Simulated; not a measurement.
# ZrN/WSe₂/HfN, plane by plane

A film of WSe₂ between ZrN and HfN, with empty space beyond the electrodes. The picture shows the structure after relaxing the atoms with PBE with D3(BJ) dispersion.

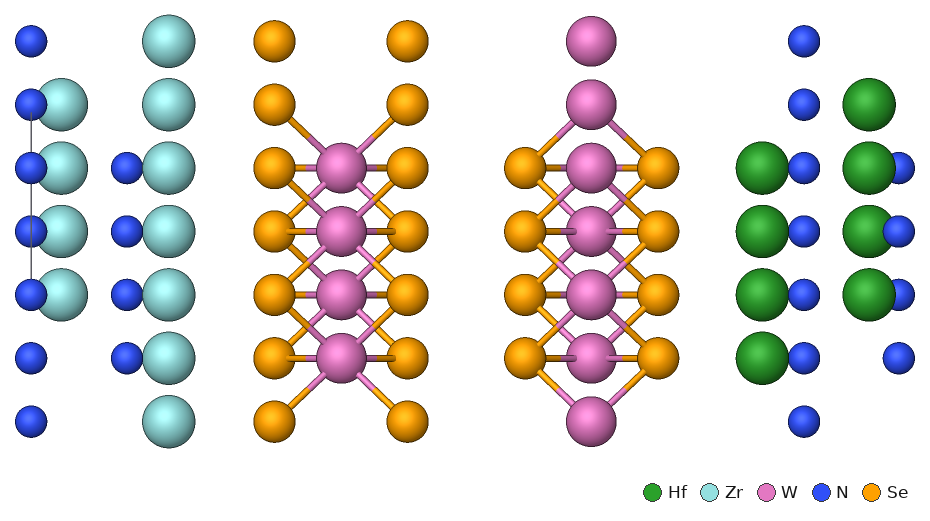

Left to right the picture shows four planes of ZrN, six planes that each hold W or Se, and four planes of HfN. From its first to its last plane the WSe₂ film measures 9.85 Å. Next to it the electrodes' nearest planes stand 2.71 Å away on the left and 2.67 Å on the right. To share one net in the plane, the materials are stretched (+) or compressed (−) along the interface: WSe₂ by −1.4 % and HfN by +1.6 %.

| plane | atoms | distance to the next (Å) |
| --- | --- | --- |
| 1 | 1 N | 0.78 |
| 2 | 1 Zr | 1.69 |
| 3 | 1 N | 1.07 |
| 4 | 1 Zr | 2.71 |
| 5 | 1 Se | 1.72 |
| 6 | 1 W | 1.70 |
| 7 | 1 Se | 3.02 |
| 8 | 1 Se | 1.70 |
| 9 | 1 W | 1.72 |
| 10 | 1 Se | 2.67 |
| 11 | 1 Hf | 1.07 |
| 12 | 1 N | 1.67 |
| 13 | 1 Hf | 0.76 |
| 14 | 1 N |  |

Cost of the run (relaxation of atoms, PBE+D3(BJ), HfZrWSe2N2, 14 atoms, k-mesh 8×8×1, cutoff 420 eV): 94 s of wall time on 4 threads of Arm Neoverse V1, shared host.
